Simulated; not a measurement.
# HfO2 monolayer (2H): a soft mode frozen in, part 3 of 3

Aim: this structure of HfO2 monolayer (2H) is to be tested for unstable modes, and one is followed downhill.

DFT PBEsol, scalar-relativistic, plane waves, PAW.

So far. Step 5 (Energy along the mode, all amplitudes (two of the runs …): The lowest of the steps tried is at 0.14 Å, 6.40 meV/atom below the parent; the bottom of the well need not coincide with a step. Step 7 (The new phase in its own primitive cell): The largest force component left is 0.020 meV/Å, within the tolerances set.

## (8) Modes of the new phase, k-mesh 9×9×1

A relaxed structure may still be a saddle point, so its zone-centre modes are computed. The response to a homogeneous field gives the Born charges and the dielectric tensor, and its change with displacement the Raman tensors.

The input, input.yaml:

```yaml
crystal:
  lattice:
    - [3.2188565439, -1.0e-10, 0.0]
    - [-1.6094282719, 2.7876115382, 0.0]
    - [0.0, 0.0, 28.7]
  atoms:
    - { symbol: Hf, position: [0.2222222222, 0.7777777778, 0.3484320557] }
    - { symbol: O, position: [0.5555555555, 0.4444444445, 0.3820603314] }
    - { symbol: O, position: [0.8888888889, 0.1111111111, 0.31480378] }
  periodic: [true, true, false]
kpoints:
  mp_grid: { grid: [9, 9, 1] }
hamiltonian:
  xc: pbesol
scf:
  occupations: { method: fixed }
output:
  eigenvalues: true
phonons:
  method: dfpt
  dielectric: true
  raman: true
```

The run is started by

```
$ dft run input.yaml --threads 8 --pin off --max-ram 14336MiB --backend cpu --events-out ev --progress --plain --runs-dir out
```

Numbers of over 12 decimals in the logs are rounded to 6 here.

The log of the run:

```text
Warning: phonons.dielectric: true without phonons.rigid_motions: the static dielectric tensor ε⁰ will be withheld (ε∞, Z* and the rows of modes are given); for a crystal or a slab, whose only rigid motions are the translations, set phonons.rigid_motions: translations
[...]
Crystal: 3 atoms, lattice volume = 257.523 Å³
Basis set: ecut = 420 eV, 5111 PW (Γ), exchange–correlation on 48×48×384 points (8 copies of the dense FFT grid, shifted against one another)
Bands: 23, of which v1, the nominal top of the filled ones, is band 19 counted from 1 (18 counted from 0)
Symmetry: 12 space group operations
k-points: 25 of 81 (irreducible under 2 space group operations, time reversal used)
[...]
SCF iter   1: F=—  HF=-16724.486056 eV  |F-HF|=—  |Δ(HF+E_count)|=         —  Δρ=7.03e-3  dr2=1.21e-1  ethr=1.77e-3  ⟨swp⟩=6.8  Hψ=3223  notcnv=0  defer=49
[...]
SCF iter   9: F=-16724.458395 eV  HF=-16724.458395 eV  |F-HF|=6.91e-11  |Δ(HF+E_count)|=  3.82e-10  Δρ=1.26e-7  dr2=2.52e-11  ethr=1.00e-12  ⟨swp⟩=23.2  Hψ=5988  notcnv=0
SCF 1 converged in 9 iterations: F = -16724.458395 eV  dr2 = 2.52e-11
[...]
NSCF: frozen V_eff on 2 k-points
DFPT response loops at Γ: preconditioner auto → none (the input reference at scf.mixing.eps_inf says where Resta's filter doesn't serve); β = 0.50; Broyden in place of MSR1
── the response to a field inside a basis, on 10×10×1 k-points: an SCF that follows is theirs, and a resumed run solves both again ──
Bands: 20, of which v1, the nominal top of the filled ones, is band 19 counted from 1 (18 counted from 0)
k-points: 30 of 100 (irreducible under 2 space group operations, time reversal used)
[...]
Eigensolver: Dense (30 Hₖ)
SCF iter   1: F=—  HF=-16724.458014 eV  |F-HF|=—  |Δ(HF+E_count)|=         —  Δρ=1.79e-4  dr2=1.58e-5  ethr=1.00e-1
[...]
SCF iter   7: F=-16724.458011 eV  HF=-16724.458011 eV  |F-HF|=1.82e-11  |Δ(HF+E_count)|=  1.56e-10  Δρ=5.13e-8  dr2=4.37e-12  ethr=1.00e-12
SCF 1 converged in 7 iterations: F = -16724.458011 eV  dr2 = 4.37e-12
[...]
SCF converged after 9 iterations
Free energy (F): -16724.458395 eV
[...]
Internal energy: -16724.458395 eV  (E = F + TS)
E sigma→0 (E₀):  -16724.458395 eV
Fermi energy:    -7.937417 eV
[...]
--- Band table (eV; the first three rows and the last of 25) ---
  k-point 0: bands = [... 15 lower, -11.2626, -8.5524, -8.1150, -8.1150, -2.7536, -2.7536, -2.3118, -0.4653]
  k-point 1: bands = [... 15 lower, -11.1134, -8.6663, -8.3399, -8.2977, -2.7791, -2.4547, -1.9477, -0.3465]
  k-point 2: bands = [... 15 lower, -10.8058, -9.5047, -8.6564, -8.0442, -2.8695, -1.7779, -1.4860, -0.1067]
  k-point 24: bands = [... 15 lower, -10.4249, -9.3686, -9.2523, -8.0650, -2.4099, -2.0221, -1.1163, 1.3236]
--- Phonons (Γ-DFPT): 6 representative perturbations + reference, on 25 of 81 k-points (Σ response iterations 27) ---
  ASR residual: 2.387e-4 → 0.000e0 eV/Å²; symmetrization residual: 2.632e-5 eV/Å²
[...]
ASR residual per site (eV/Å²): 3.28e-5 2.39e-4 2.31e-4
  Γ frequencies (cm⁻¹): 0.00 0.00 0.00 276.52 276.52 521.47 521.47 532.07 548.74
  ε∞ (high-frequency dielectric tensor):
        1.618760    -0.000000    -0.000000
       -0.000000     1.618760     0.000000
        0.000000     0.000000     1.102670
  α∞ (the layer's polarisability for a field applied outside it; Å, Gaussian; ε∞ is over the cell's 28.700 Å):
        1.413169    -0.000000    -0.000000
       -0.000000     1.413169     0.000000
        0.000000     0.000000     0.234485
  ε⁰ (static dielectric tensor): not given — the deck does not say what the cell's rigid motions are, and on a molecule in a box or a wire the rigid rotations would enter the sum over the modes at Γ. For a crystal or a slab, whose only rigid motions are the translations, set phonons.rigid_motions: translations.
  Born effective charges Z* (e; rows j = field, columns β = displacement):
    site 0:
         6.12792   -0.00000   -0.00000
        -0.00000    6.12792    0.00000
        -0.00000    0.00000    0.90218
    site 1:
        -3.06396    0.00000    0.00000
         0.00000   -3.06396   -0.00000
         0.00000   -0.00000   -0.45109
    site 2:
        -3.06396    0.00000    0.00000
         0.00000   -3.06396   -0.00000
         0.00000   -0.00000   -0.45109
  Z* charge neutrality: 6.334e-5 e pre-enforcement
  k-mesh period / interband length: 29.0 Å / 1.34 Å = 21.68 at k = (0.0000, 0.0000, 0.0000), direct gap 5.361 eV — 14 or more, which is no proof of convergence; an axis of the mesh has one division: compare the results on two meshes, or along an axis of vacuum in a longer cell
  Raman tensors (in the event stream and the table raman_tensors.tsv): an entry may err by 4.3e-2 Å², one of the second-order susceptibility by 4.1e-21 pm/V (basis, points and sum rule); their sum over the sites missed zero by 8.882e-16 Å² ahead of its enforcement
  optical modes at Γ without the LO–TO term, one row a degenerate level:
      ω (cm⁻¹)  modes    IR ((D/Å)²/amu)  static Raman (Å⁴/amu)  depolarisation
        276.52      2            63.8573                 0.0000               —
        521.47      2             0.0000                46.4129           0.750
        532.07      1             0.6921                 0.0000               —
        548.74      1             0.0000                19.1511           0.076
```

Run time: 2 min. Hardware: 8 threads of Arm Neoverse V1, shared host; peak memory 3.1 GiB; 14 min of CPU time.

This step gave:

| Quantity | Value |
| --- | --- |
| sum-rule residual before enforcement | 2.39e-4 eV/Å² |
| miss of the charge sum rule | 6.33e-5 e |
| point group | -3m |
| highest optical mode at the zone centre (no LO-TO term) | 548.7 cm⁻¹ |
| lowest optical zone-centre mode | 276.5 cm⁻¹ |
| largest Born charge (third of the trace) | 4.386 e |

Without the LO-TO term. Patterns of degenerate modes are one choice out of their space. Modes at Γ, with each element's share of the kinetic energy:

| mode | frequency (cm⁻¹) | symmetry | Hf % | O % |
| --- | --- | --- | --- | --- |
| 1 | 0.0 | acoustic | 85 | 15 |
| 2 | 0.0 | acoustic | 85 | 15 |
| 3 | 0.0 | acoustic | 85 | 15 |
| 4 | 276.5 | Eu | 15 | 85 |
| 5 | 276.5 | Eu | 15 | 85 |
| 6 | 521.5 | Eg | 0 | 100 |
| 7 | 521.5 | Eg | 0 | 100 |
| 8 | 532.1 | A2u | 15 | 85 |
| 9 | 548.7 | A1g | 0 | 100 |

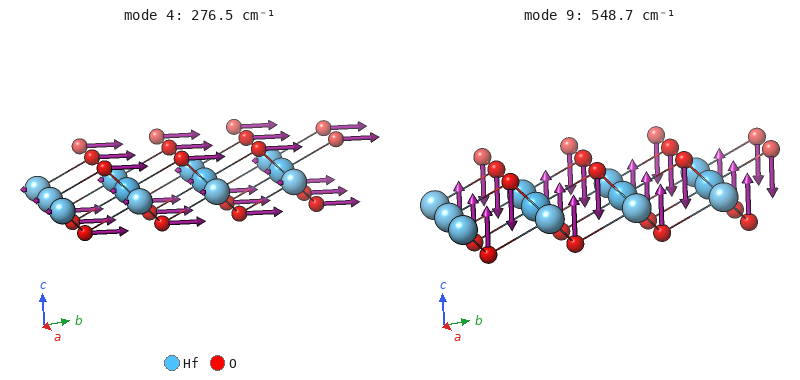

Displacement patterns of modes 4 and 9 at Γ; arrows are exaggerated. 2×3×1 cells are drawn. Some periodic images of atoms are drawn too.

High-frequency dielectric tensor, averaged over the cell of height 28.7 Å or as lengthened by the program, vacuum included. Tensor:

|  | x | y | z |
| --- | --- | --- | --- |
| x | 1.619 | 0 | 0 |
| y | 0 | 1.619 | 0 |
| z | 0 | 0 | 1.103 |

Born charge (rows field, columns displacement) (e), principal values of the symmetric part by kind of site:

| atom | atoms with these values | low | middle | high | mean |
| --- | --- | --- | --- | --- | --- |
| Hf1 | 1 | 0.90 | 6.13 | 6.13 | 4.39 |
| O2 | 2 | -3.06 | -3.06 | -0.45 | -2.19 |

In full for Hf1:

```
6.13 0.00 0.00
0.00 6.13 0.00
0.00 0.00 0.90
```

Transverse modes. Infrared lines, with heights relative to the strongest:

| position (cm⁻¹) | label | relative intensity |
| --- | --- | --- |
| 276 | Eu | 100 |
| 522 | Eg | 0.0 |
| 532 | A2u | 1.1 |
| 549 | A1g | 0.0 |

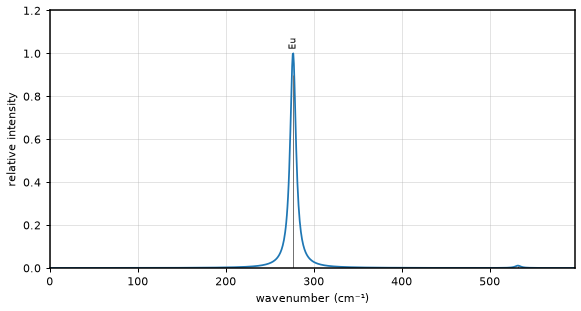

The infrared spectrum, broadened with Lorentzians of width 8 cm⁻¹; bars mark the lines.

Activity x (w_L - w)^4 (n + 1)/w, 532 nm, 300 K. Lines of the Raman spectrum (strongest = 100):

| position (cm⁻¹) | label | relative intensity |
| --- | --- | --- |
| 276 | Eu | 0.0 |
| 522 | Eg | 100 |
| 532 | A2u | 0.0 |
| 549 | A1g | 39 |

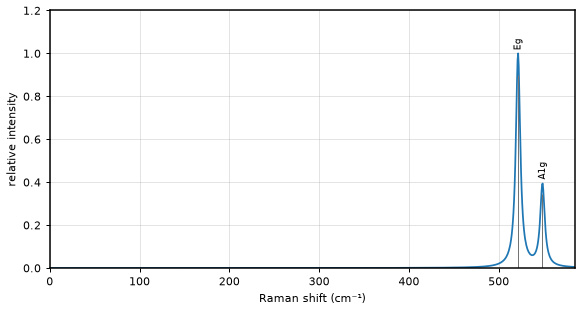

The Raman spectrum, broadened with Lorentzians of width 6 cm⁻¹; bars mark the lines.

Before it was imposed, the acoustic sum rule was missed by 2.4e-4 eV/Å² and the charge sum rule by 6.3e-5 e. Small misses are needed for a sound result but don't prove that mesh and cutoff are converged. The lowest optical mode is real, 277 cm⁻¹.

## (9) Results

| Property | Result |
| --- | --- |
| unstable mode of the parent | q = (0, 0, 0), 174i cm⁻¹ |
| depth at the lowest point sampled | 6.40 meV/atom |
| largest atomic shift at that point | 0.14 Å |
| space group reached (within 0.01 Å) | P-3m1 |
| energy gained over the parent (first relaxation, on the mesh of the frozen mode) | 541 meV/atom |
| area per atom, phase reached | 2.99 Å² |
| gap on the k-mesh, phase reached | 4.90 eV |
| lowest optical zone-centre mode, phase reached | 277 cm⁻¹ |
| highest optical mode at the zone centre (no LO-TO term), phase reached | 549 cm⁻¹ |

Along this mode the structure falls into P-3m1, 541 meV/atom below the parent. At the parent's cell the well is 6.403 meV/atom deep on the steps tried, with its lowest point at a shift of 0.14 Å. Relaxing atoms and cell changes the gain by +534.14 meV/atom against the lowest step (energies at zero smearing). Most of the total comes from this relaxation. The new phase has no imaginary mode at the zone centre of its cell; other wavevectors were not checked. Of the 4 patterns followed to their end from this parent, this one reaches the lowest energy. Each path keeps the symmetry of its pattern, so a lower phase may lie along a pattern not tried. In a sheet or slab the interpolated bending branch near Γ is rough, since the rotational sum rule isn't imposed. Dielectric tensors refer to the cell with its vacuum. Spin-orbit coupling is left out, which can matter for the heavy elements here. The starting cell was built on a prototype and not taken from a measurement.

[Logs are printed without paths, hosts, clocks, repeated set-up lines and the standing remarks that a program may print on its own settings, such as how far it seeks lower states.]

[Hosts, paths, dates, database ids (printed as entryN), source tags and the programs' standing remarks are cut or masked in the printed files.]
